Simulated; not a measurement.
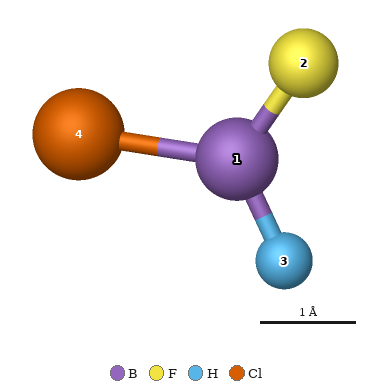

Figure 1. The structure as given in the input (ball-and-stick view, seen at a tilt; atoms are numbered from 1 in the order of the input). Bond lengths as drawn: B–Cl 1.74 Å, B–F 1.31 Å and B–H 1.18 Å.

# Nudged elastic band of BHClF

System: BHClF.
Method: RKS CAM-B3LYP/def2-TZVP.

It belongs to a series of runs on one base structure; here: band between the two ends. Figures and captions count atoms from 1; the log counts them from 0 in places.

**What the program printed**
```
Engine: dft, aarch64-unknown-linux-gnu
Functional definition: CAM-B3LYP
  parameter alpha = 0.19
  parameter beta = 0.46
  parameter omega = 0.33/bohr
  parameter ac = 0.81
  exchange = (1 - alpha - beta)*b88_x + beta*b88_x_sr(omega) + alpha*exact_x + beta*exact_x_lr(omega)
  correlation = (1 - ac)*vwn5_c + ac*lyp_c
632 factors; their error is unknown
171 factors; integrals over basis functions are off by at most 6.1e-6 eV
mean field evaluation 1: about -15934.5411 eV, gradient 2.9e1 eV
mean field evaluation 2: about -15933.9468 eV, gradient 3.8e1 eV
mean field evaluation 4: about -15935.7282 eV, gradient 8.9e-1 eV
mean field evaluation 8: about -15935.7644 eV, gradient 1.3e-1 eV
mean field evaluation 16: about -15935.7645 eV, gradient 4.2e-5 eV
mean field -15935.76445892 eV, -585.6285422162 hartree, gradient 4.2e-5 eV, S^2 0.000000; 0 other end points of the search recorded, 0 dependent functions left out
the calculation of the forces begins
reference -15935.76455887 eV, -585.6285458892 hartree; 16, 16 occupied and 89, 89 virtual orbitals, 632 factors
632 factors; their error is unknown
171 factors; integrals over basis functions are off by at most 1.7e-5 eV
mean field -15931.59231628 eV, -585.4752188020 hartree, gradient 1.7e-5 eV, S^2 0.000000; 0 other end points of the search recorded, 0 dependent functions left out
[... from here on the field's lines of each further geometry are left out, up to the last ...]
NEB iter   1: max|band force component| = 5.819e0 eV/Å  barrier→ = 6.2330 eV  barrier← = 2.0609 eV  Δτ_max = 0.2000 Å  (271 SCF iters)
NEB iter   2: max|band force component| = 3.136e0 eV/Å  barrier→ = 5.6515 eV  barrier← = 1.4794 eV  Δτ_max = 0.1951 Å  (285 SCF iters)
NEB iter   3: max|band force component| = 2.518e0 eV/Å  barrier→ = 5.0123 eV  barrier← = 0.8402 eV  Δτ_max = 0.1951 Å  (280 SCF iters)
NEB iter   4: max|band force component| = 2.759e0 eV/Å  barrier→ = 5.0666 eV  barrier← = 0.8945 eV  Δτ_max = 0.0990 Å  (270 SCF iters)
NEB iter   5: max|band force component| = 1.973e0 eV/Å  barrier→ = 5.0529 eV  barrier← = 0.8808 eV  Δτ_max = 0.0612 Å  (260 SCF iters)
NEB iter   6: max|band force component| = 1.137e0 eV/Å  barrier→ = 4.9860 eV  barrier← = 0.8139 eV  Δτ_max = 0.0804 Å  (252 SCF iters)
NEB iter   7: max|band force component| = 7.479e-1 eV/Å  barrier→ = 4.8773 eV  barrier← = 0.7051 eV  Δτ_max = 0.0986 Å  (256 SCF iters)
NEB iter   8: max|band force component| = 4.419e-1 eV/Å  barrier→ = 4.7462 eV  barrier← = 0.5741 eV  Δτ_max = 0.0732 Å  (259 SCF iters)
NEB iter   9: max|band force component| = 6.463e-1 eV/Å  barrier→ = 4.6936 eV  barrier← = 0.5214 eV  Δτ_max = 0.0363 Å  (257 SCF iters)
NEB iter  10: max|band force component| = 5.602e-1 eV/Å  barrier→ = 4.6657 eV  barrier← = 0.4935 eV  Δτ_max = 0.0131 Å  (253 SCF iters)
NEB iter  11: max|band force component| = 6.210e-2 eV/Å  barrier→ = 4.6695 eV  barrier← = 0.4973 eV  Δτ_max = 0.0038 Å  (251 SCF iters)
the calculation of the forces begins
reference -15931.57407452 eV, -585.4745484298 hartree; 16, 16 occupied and 89, 89 virtual orbitals, 632 factors
632 factors; their error is unknown
171 factors; integrals over basis functions are off by at most 1.0e-5 eV
mean field -15931.09449858 eV, -585.4569243391 hartree, gradient 6.0e-5 eV, S^2 0.000000; 1 other end points of the search recorded, 0 dependent functions left out
the calculation of the forces begins
reference -15931.09459834 eV, -585.4569280051 hartree; 16, 16 occupied and 89, 89 virtual orbitals, 632 factors
NEB iter  12: max|band force component| = 1.835e-2 eV/Å  barrier→ = 4.6700 eV  barrier← = 0.4978 eV  Δτ_max = 0.0000 Å  (447 SCF iters)
```

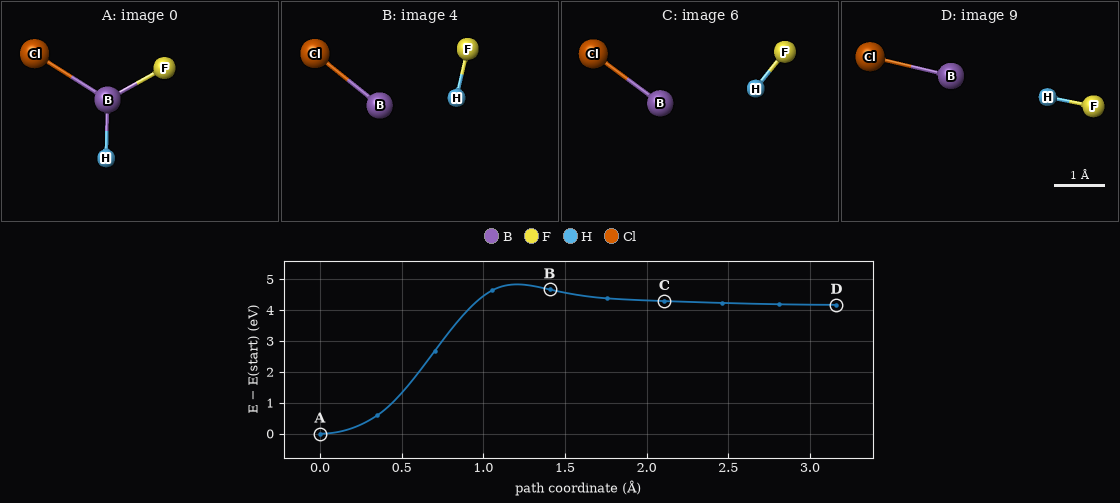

Figure 2. Images of the last band (counted from 0; ball-and-stick, seen at a tilt) above the energy along the path; the line is a cubic interpolation that uses the forces. The highest image is number 4, 4.670 eV above the start and 0.498 eV above the end; the end lies 4.172 eV above the start. The path is 3.16 Å long. The band converged in 12 iterations.

```
Total energy: -15931.09459834 eV, -585.4569280051 hartree
Atom 0 at     0.117807     0.000001    -0.675095 Å, force    -0.206672     0.000002    -0.821546 eV/Å
Atom 1 at     0.837096    -0.000003     1.305566 Å, force     0.533254     0.000001     0.063218 eV/Å
Atom 2 at     1.259207     0.000002     0.383773 Å, force    -0.111120    -0.000002     0.765067 eV/Å
Atom 3 at    -1.558110    -0.000000    -0.635544 Å, force    -0.215462    -0.000000    -0.006738 eV/Å
Dipole moment:    -0.309854     0.000000    -0.295326 e Å
this run last wrote the band of iteration 12 to [file]
```

**The last band as extended XYZ (Å, eV, eV/Å)**
```
4
Properties=species:S:1:pos:R:3:forces:R:3 image=0 energy=-15935.76446
B     0.2903    0.0000    0.1227   -0.0004   0.0000   0.0056
F     0.3261    0.0000    1.4332    0.0002   0.0000  -0.0077
H     1.2977    0.0000   -0.5013   -0.0022   0.0000   0.0012
Cl   -1.2580    0.0000   -0.6760    0.0024   0.0000   0.0009
4
Properties=species:S:1:pos:R:3:forces:R:3 image=1 energy=-15935.16851
B     0.2425    0.0000   -0.0142    0.4281   0.0000   2.1506
F     0.4174    0.0000    1.3111   -1.4858   0.0000   0.4371
H     1.3818    0.0000   -0.2658    0.2253   0.0000  -2.4739
Cl   -1.3858    0.0000   -0.6524    0.8324   0.0000  -0.1137
4
Properties=species:S:1:pos:R:3:forces:R:3 image=2 energy=-15933.08451
B     0.2042    0.0000   -0.2153    0.6824   0.0000   4.8478
F     0.5488    0.0000    1.2727   -3.0278   0.0000  -0.5782
H     1.3618    0.0000   -0.0261    1.4209   0.0000  -4.0919
Cl   -1.4588    0.0000   -0.6527    0.9244   0.0000  -0.1776
4
Properties=species:S:1:pos:R:3:forces:R:3 image=3 energy=-15931.12357
B     0.1709    0.0000   -0.4490    0.3937   0.0000   1.8227
F     0.6938    0.0000    1.3011   -1.1253   0.0000  -0.0513
H     1.2941    0.0000    0.1725    0.3031   0.0000  -1.7175
Cl   -1.5028    0.0000   -0.6459    0.4285   0.0000  -0.0540
4
Properties=species:S:1:pos:R:3:forces:R:3 image=4 energy=-15931.09450
B     0.1178    0.0000   -0.6751   -0.2067   0.0000  -0.8215
F     0.8371    0.0000    1.3056    0.5333   0.0000   0.0632
H     1.2592    0.0000    0.3838   -0.1111   0.0000   0.7651
Cl   -1.5581    0.0000   -0.6355   -0.2155   0.0000  -0.0067
4
Properties=species:S:1:pos:R:3:forces:R:3 image=5 energy=-15931.38226
B     0.0143    0.0000   -0.8531   -0.1182   0.0000  -0.2117
F     1.0299    0.0000    1.4257    0.2164   0.0000   0.1476
H     1.2721    0.0000    0.5064    0.0132   0.0000   0.1539
Cl   -1.6604    0.0000   -0.7002   -0.1114   0.0000  -0.0899
4
Properties=species:S:1:pos:R:3:forces:R:3 image=6 energy=-15931.47076
B    -0.0983    0.0000   -0.8360   -0.0552   0.0000   0.0100
F     1.2774    0.0000    1.5093    0.1265   0.0000   0.0596
H     1.2568    0.0000    0.5647   -0.0078   0.0000   0.0290
Cl   -1.7799    0.0000   -0.8594   -0.0635   0.0000  -0.0986
4
Properties=species:S:1:pos:R:3:forces:R:3 image=7 energy=-15931.53000
B    -0.2058    0.0000   -0.7241   -0.0458   0.0000   0.0481
F     1.4971    0.0000    1.5321    0.0944   0.0000   0.0110
H     1.2179    0.0000    0.6288   -0.0171   0.0000   0.0274
Cl   -1.8532    0.0000   -1.0581   -0.0315   0.0000  -0.0866
4
Properties=species:S:1:pos:R:3:forces:R:3 image=8 energy=-15931.57397
B    -0.3289    0.0000   -0.5800   -0.0342   0.0000   0.0394
F     1.6852    0.0000    1.5046    0.0528   0.0000  -0.0088
H     1.1650    0.0000    0.7149   -0.0139   0.0000   0.0219
Cl   -1.8654    0.0000   -1.2608   -0.0048   0.0000  -0.0524
4
Properties=species:S:1:pos:R:3:forces:R:3 image=9 energy=-15931.59232
B    -0.4658    0.0000   -0.4209    0.0101   0.0000   0.0109
F     1.8246    0.0000    1.4230    0.0082   0.0000   0.0016
H     1.0960    0.0000    0.8210   -0.0074   0.0000  -0.0012
Cl   -1.7988    0.0000   -1.4444   -0.0108   0.0000  -0.0113
```

This output came from the following input.

**The input**
```yaml
crystal:
  periodic: [false, false, false]
  atoms:
    - { symbol: B, position_ang: [0.290272, 0.0, 0.122746] }
    - { symbol: F, position_ang: [0.326113, 0.0, 1.433187] }
    - { symbol: H, position_ang: [1.297651, 0.0, -0.50126] }
    - { symbol: Cl, position_ang: [-1.258036, 0.0, -0.675972] }
basis:
  gaussian: { orbitals: def2-TZVP }
hamiltonian:
  xc: cam_b3lyp
neb:
  order_check: false
  images: 8
  f_tol: 0.05
  max_iterations: 60
  climbing: false
  final_atoms:
    - { symbol: B, position_ang: [-0.4657597, 2.056e-05, -0.42085362] }
    - { symbol: F, position_ang: [1.82459027, -7.12e-06, 1.42298542] }
    - { symbol: H, position_ang: [1.09596992, -8.04e-06, 0.82098919] }
    - { symbol: Cl, position_ang: [-1.79880049, -5.4e-06, -1.44441999] }
  initial_path:
    images:
      - { positions_ang: [[0.290272, 0.0, 0.122746], [0.326113, 0.0, 1.433187], [1.297651, 0.0, -0.50126], [-1.258036, 0.0, -0.675972]] }
      - { positions_ang: [[0.22573034, 0.0, 0.09553299], [0.44931106, 0.0, 1.3900672], [1.31778455, 0.0, -0.37516725], [-1.33682595, 0.0, -0.73173194]] }
      - { positions_ang: [[0.16118868, 0.0, 0.06831998], [0.57250913, 0.0, 1.3469474], [1.33791809, 0.0, -0.2490745], [-1.4156159, 0.0, -0.78749188]] }
      - { positions_ang: [[0.09664703, 0.0, 0.04110696], [0.69570719, 0.0, 1.3038276], [1.35805164, 0.0, -0.12298175], [-1.49440586, 0.0, -0.84325182]] }
      - { positions_ang: [[0.03210537, 0.0, 0.01389395], [0.81890525, 0.0, 1.2607078], [1.37818519, 0.0, 0.00311101], [-1.57319581, 0.0, -0.89901175]] }
      - { positions_ang: [[-0.05189815, 2.28e-06, -0.04650601], [0.98540273, -7.9e-07, 1.25957429], [1.35577618, -8.9e-07, 0.15002758], [-1.63328075, -6.0e-07, -0.98439486]] }
      - { positions_ang: [[-0.15536354, 6.85e-06, -0.14009291], [1.19519961, -2.37e-06, 1.30042707], [1.29082461, -2.68e-06, 0.31776798], [-1.67466069, -1.8e-06, -1.09940115]] }
      - { positions_ang: [[-0.25882892, 1.142e-05, -0.23367981], [1.4049965, -3.96e-06, 1.34127986], [1.22587305, -4.47e-06, 0.48550838], [-1.71604062, -3.0e-06, -1.21440743]] }
      - { positions_ang: [[-0.36229431, 1.599e-05, -0.32726672], [1.61479339, -5.54e-06, 1.38213264], [1.16092148, -6.26e-06, 0.65324878], [-1.75742056, -4.2e-06, -1.32941371]] }
      - { positions_ang: [[-0.4657597, 2.056e-05, -0.42085362], [1.82459027, -7.12e-06, 1.42298542], [1.09596992, -8.04e-06, 0.82098919], [-1.79880049, -5.4e-06, -1.44441999]] }
```

Launched with:
```bash
dft run input.yaml --threads 4 --pin off --max-ram 5120MiB --backend cpu --events-out ev --progress --plain --runs-dir out
```

**Results in brief**

- outcome: converged
- highest image above the start: 4.670 eV
- highest image above the end: 0.498 eV
- hardware: 4 threads of Arm Neoverse V1, 24 GiB of memory available, shared host
- wall time: 64 s (CPU time 3.8 min)
- peak memory: 0.18 GiB

**Remarks**

Whether the highest image is a saddle point, and of what order, was not checked.
